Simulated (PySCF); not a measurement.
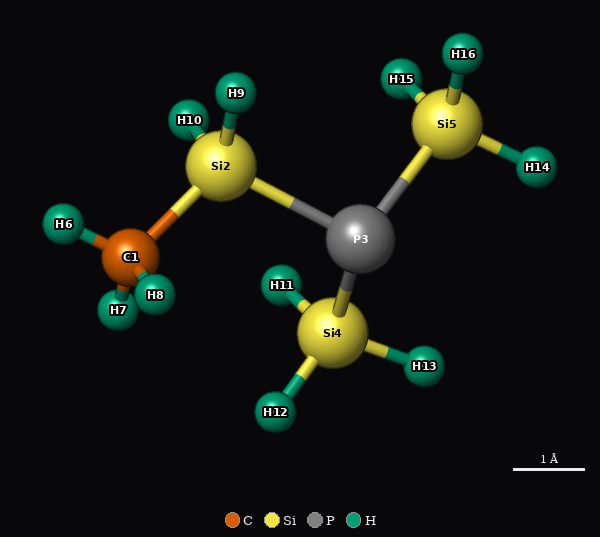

Fig. 1: The input geometry (ball-and-stick view, seen at a tilt; atoms are numbered from 1 in the order of the input). Bond lengths as drawn: C–H 1.09 Å, C–Si 1.90 Å, H–Si 1.46 to 1.47 Å and P–Si 2.22 to 2.23 Å.

**Run report: CH$_{11}$PSi$_{3}$, spin–spin coupling calculation**

- system: CH$_{11}$PSi$_{3}$, SMILES C[SiH2]P([SiH3])[SiH3]
- method: PBE0/IGLO-II indirect spin-spin coupling, non-relativistic, gas phase (PySCF 2.14.0)

The geometry comes from this level: GFN2-xTB. Figures and captions count atoms from 1; the log counts them from 0 in places.

The input
```
{"job": {"kind": "j", "xc": "PBE0", "basis": "IGLO-II"}, "charge": 0, "multiplicity": 1}
C     -2.540343    -0.745673     0.398005
Si    -1.289227     0.605127    -0.057938
P      0.554002     0.295793     1.163397
Si     1.337947    -1.618089     0.348504
Si     1.927684     1.792632     0.266316
H     -3.490734    -0.578406    -0.099015
H     -2.180379    -1.730096     0.111006
H     -2.719802    -0.760159     1.469464
H     -1.788300     1.940818     0.282403
H     -1.010487     0.563642    -1.502412
H      1.307520    -1.674240    -1.116539
H      0.494442    -2.684542     0.886219
H      2.715872    -1.759874     0.812303
H      3.251154     1.547788     0.835231
H      2.000180     1.707217    -1.194813
H      1.422872     3.107007     0.653940
```

The first line tells a small driver script what to run in PySCF; the rest is the geometry in Å.

Machine: 1 CPU thread, shared host.

Run as:
```bash
OMP_NUM_THREADS=1 python <driver script> task.json out
```

Output
```
coarse grid: 14408 points
cycle   1  E = -1253.8991224917  dE = -9.924e-02  |g| = 4.016e-01  |ddm| = 2.948e+00
cycle   2  E = -1253.8945326326  dE =  4.590e-03  |g| = 3.690e-01  |ddm| = 5.244e-01
cycle   3  E = -1253.9273933461  dE = -3.286e-02  |g| = 6.665e-02  |ddm| = 3.159e-01
cycle   4  E = -1253.9284509851  dE = -1.058e-03  |g| = 1.234e-02  |ddm| = 5.990e-02
cycle   5  E = -1253.9284832079  dE = -3.222e-05  |g| = 5.102e-03  |ddm| = 1.743e-02
cycle   6  E = -1253.9284908072  dE = -7.599e-06  |g| = 8.197e-04  |ddm| = 6.157e-03
final grid: 118008 points
cycle   7  E = -1253.9755330663  dE = -5.479e-05  |g| = 5.666e-03  |ddm| = 1.702e-02
cycle   8  E = -1253.9755299657  dE =  3.101e-06  |g| = 6.412e-03  |ddm| = 8.642e-03
cycle   9  E = -1253.9755401085  dE = -1.014e-05  |g| = 3.793e-04  |ddm| = 5.107e-03
cycle  10  E = -1253.9755401431  dE = -3.462e-08  |g| = 1.572e-04  |ddm| = 5.555e-04
cycle  11  E = -1253.9755401504  dE = -7.326e-09  |g| = 4.853e-05  |ddm| = 2.202e-04
cycle  12  E = -1253.9755401511  dE = -6.471e-10  |g| = 4.293e-06  |ddm| = 5.053e-05
```

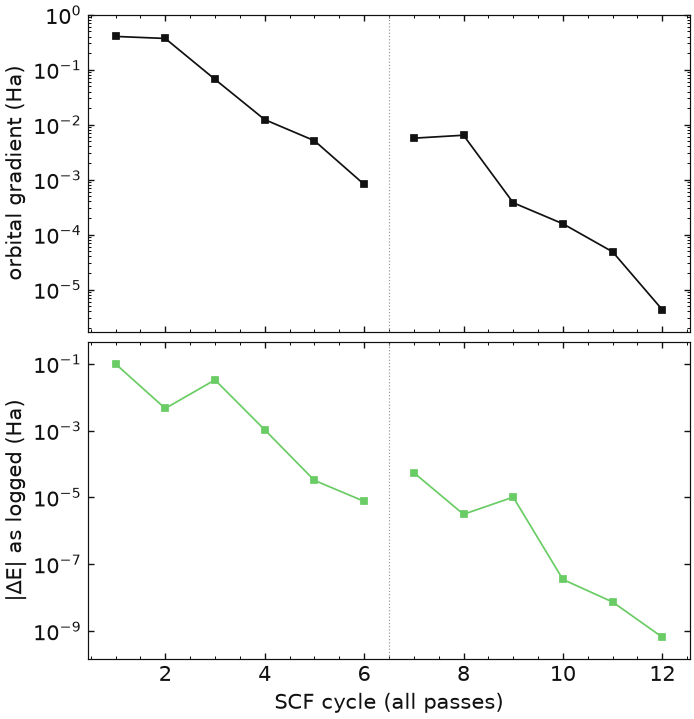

Fig. 2: Convergence of the self-consistent field: orbital gradient and size of the energy change against the SCF cycle. The dotted line marks the change from a coarse to the final integration grid. The first 6 cycles use a coarse grid, the final grid takes over at cycle 7, and the field converges after 12 cycles in all.

```
converged SCF energy = -1253.9755401511

Indirect spin-spin couplings (Hz)
  i      j    bonds     total        FC       PSO       DSO        SD
  0 C    1 Si   1    -46.458   -46.894     1.859    -0.080    -1.343
  0 C    2 P    2     15.393    15.614    -0.283     0.006     0.056
  0 C    3 Si   3     -0.275    -0.306     0.028    -0.006     0.009
  0 C    4 Si   3     -4.628    -4.620    -0.012     0.042    -0.039
  0 C    5 H    1    115.566   113.579     1.337     0.649         -
  0 C    6 H    1    115.870   113.871     1.308     0.691         -
  0 C    7 H    1    116.206   114.257     1.274     0.675         -
  0 C    8 H    2      3.400     3.491     0.141    -0.232         -
  0 C    9 H    2      5.763     5.851     0.110    -0.198         -
  0 C   11 H    4      0.152     0.100    -0.123     0.175         -
  0 C   12 H    4     -0.193    -0.130     0.179    -0.241         -
  0 C   13 H    4      2.479     2.543     0.173    -0.237         -
  0 C   14 H    4     -0.234    -0.187     0.116    -0.163         -
  0 C   15 H    4     -0.278    -0.224     0.124    -0.178         -
  1 Si   2 P    1     63.013    60.787     8.960    -0.115    -6.620
  1 Si   3 Si   2     -3.833    -3.735    -0.027     0.003    -0.074
  1 Si   4 Si   2     -3.335    -3.320     0.027     0.004    -0.046
  1 Si   5 H    2      6.091     6.023     0.126     0.107    -0.164
  1 Si   6 H    2      7.307     7.171     0.204     0.084    -0.151
  1 Si   7 H    2      8.264     8.149     0.179     0.089    -0.153
  1 Si   8 H    1   -186.465  -186.750     0.819    -0.303    -0.230
  1 Si   9 H    1   -182.759  -183.046     0.827    -0.316    -0.225
  1 Si  10 H    3     -4.215    -4.260     0.072    -0.073     0.045
  1 Si  11 H    3      0.373     0.297     0.024     0.014     0.038
  1 Si  12 H    3     -8.370    -8.450    -0.165     0.245    -0.000
  1 Si  13 H    3     -9.529    -9.605    -0.169     0.245    -0.001
  1 Si  14 H    3     -3.549    -3.588     0.057    -0.061     0.043
  1 Si  15 H    3     -0.319    -0.381     0.042    -0.023     0.043
  2 P    3 Si   1     69.274    67.018     9.002    -0.100    -6.646
  2 P    4 Si   1     65.928    63.583     9.065    -0.099    -6.622
  2 P    5 H    3     18.078    18.206     0.276    -0.456     0.053
  2 P    6 H    3     -1.499    -1.611     0.183     0.040    -0.112
  2 P    7 H    3      2.401     2.418    -0.095     0.143    -0.065
  2 P    8 H    2     32.807    33.022    -0.151    -0.096     0.032
  2 P    9 H    2     -2.955    -2.575    -0.065    -0.208    -0.106
  2 P   10 H    2     -1.740    -1.518     0.128    -0.243    -0.107
  2 P   11 H    2     34.263    34.358    -0.014    -0.119     0.038
  2 P   12 H    2     23.216    23.310     0.050    -0.143     0.000
  2 P   13 H    2     26.484    26.608    -0.005    -0.136     0.017
  2 P   14 H    2     -1.326    -1.109     0.148    -0.253    -0.113
  2 P   15 H    2     31.196    31.289     0.010    -0.128     0.026
  3 Si   4 Si   2     -4.058    -3.981    -0.003    -0.001    -0.074
  3 Si   6 H    4     -0.211    -0.234     0.127    -0.158     0.054
  3 Si   8 H    3     -8.289    -8.364    -0.179     0.257    -0.002
  3 Si   9 H    3     -3.265    -3.308     0.040    -0.038     0.042
  3 Si  10 H    1   -182.171  -182.412     0.723    -0.243    -0.238
  3 Si  11 H    1   -187.710  -187.946     0.703    -0.235    -0.232
  3 Si  12 H    1   -189.556  -189.807     0.723    -0.229    -0.243
  3 Si  13 H    3     -0.864    -0.926     0.034    -0.014     0.043
  3 Si  14 H    3     -2.843    -2.886     0.028    -0.027     0.042
  3 Si  15 H    3    -10.324   -10.400    -0.177     0.259    -0.005
  4 Si   5 H    4     -1.177    -1.215    -0.142     0.172     0.009
  4 Si   6 H    4      0.412     0.394    -0.111     0.146    -0.016
  4 Si   7 H    4      0.308     0.311    -0.118     0.152    -0.036
  4 Si   8 H    3     -0.357    -0.413     0.034    -0.021     0.043
  4 Si   9 H    3     -2.756    -2.794     0.044    -0.050     0.044
  4 Si  10 H    3     -2.030    -2.077     0.017    -0.011     0.041
  4 Si  11 H    3    -10.320   -10.394    -0.178     0.257    -0.005
  4 Si  12 H    3     -1.558    -1.615     0.041    -0.027     0.043
  4 Si  13 H    1   -188.607  -188.850     0.708    -0.225    -0.239
  4 Si  14 H    1   -183.573  -183.820     0.725    -0.236    -0.242
  4 Si  15 H    1   -189.931  -190.179     0.717    -0.225    -0.244
  5 H    6 H    2    -15.109   -15.278     2.614    -2.444         -
  5 H    7 H    2    -15.023   -15.174     2.639    -2.488         -
  5 H    8 H    3      1.037     1.140     0.311    -0.414         -
  5 H    9 H    3      0.173     0.274     0.327    -0.428         -
  5 H   12 H    5     -0.384    -0.163     0.882    -1.103         -
  5 H   13 H    5      0.703     0.907     0.754    -0.957         -
  5 H   14 H    5     -0.214    -0.093     0.491    -0.612         -
  5 H   15 H    5     -0.237    -0.105     0.518    -0.651         -
  6 H    7 H    2    -15.255   -15.447     2.504    -2.311         -
  6 H    8 H    3      9.248     9.665     1.843    -2.260         -
  6 H    9 H    3      0.814     0.875     0.176    -0.237         -
  6 H   11 H    5      0.497     0.126    -1.473     1.844         -
  6 H   12 H    5     -0.203     0.037     0.574    -0.814         -
  6 H   13 H    5     -0.383    -0.180     0.585    -0.787         -
  7 H    8 H    3      0.478     0.582     0.352    -0.456         -
  7 H    9 H    3      8.622     9.026     1.835    -2.239         -
  7 H   13 H    5     -0.385    -0.185     0.585    -0.785         -
  8 H    9 H    2      6.047     6.493     1.224    -1.670         -
  8 H   10 H    4     -0.462    -0.182     0.770    -1.050         -
  8 H   11 H    4     -0.689    -0.387     0.848    -1.149         -
  8 H   12 H    4      3.469     3.798     0.940    -1.269         -
  8 H   13 H    4     -0.657    -0.359     0.809    -1.107         -
  8 H   14 H    4     -0.183    -0.128     0.101    -0.156         -
  8 H   15 H    4      0.174    -0.058    -0.736     0.968         -
  9 H   10 H    4      0.463     0.152    -0.970     1.280         -
  9 H   11 H    4     -0.244    -0.121     0.299    -0.422         -
  9 H   12 H    4     -0.538    -0.280     0.688    -0.946         -
  9 H   13 H    4     -0.548    -0.276     0.734    -1.006         -
  9 H   14 H    4      0.315     0.002    -0.964     1.278         -
  9 H   15 H    4     -0.187    -0.114     0.155    -0.229         -
 10 H   11 H    2      4.105     4.590     1.366    -1.851         -
 10 H   12 H    2      3.040     3.535     1.410    -1.905         -
 10 H   13 H    4     -0.220    -0.118     0.244    -0.346         -
 10 H   14 H    4      0.476     0.238    -0.747     0.985         -
 10 H   15 H    4     -0.694    -0.409     0.776    -1.061         -
 11 H   12 H    2     -0.168     0.366     1.532    -2.066         -
 11 H   13 H    4     -0.580    -0.298     0.762    -1.045         -
 11 H   14 H    4     -0.703    -0.410     0.802    -1.094         -
 11 H   15 H    4      4.255     4.586     0.946    -1.277         -
 12 H   13 H    4      0.218    -0.039    -0.782     1.040         -
 12 H   14 H    4     -0.180    -0.128     0.100    -0.151         -
 12 H   15 H    4     -0.515    -0.220     0.807    -1.102         -
 13 H   14 H    2      3.764     4.262     1.430    -1.928         -
 13 H   15 H    2     -0.153     0.392     1.574    -2.119         -
 14 H   15 H    2      3.884     4.383     1.432    -1.932         -
```

Summary

```tsv
quantity	value
outcome	converged
total energy	−1253.975540 hartree
HOMO	−6.99 eV
LUMO	−0.01 eV
dipole moment	0.89 D
wall time	2.2 min
peak memory	0.99 GiB
```

Settings chosen away from the usual ones: PBE0/IGLO-II.

Hardware used: one thread of Arm Neoverse N1. The machine was shared with other jobs.
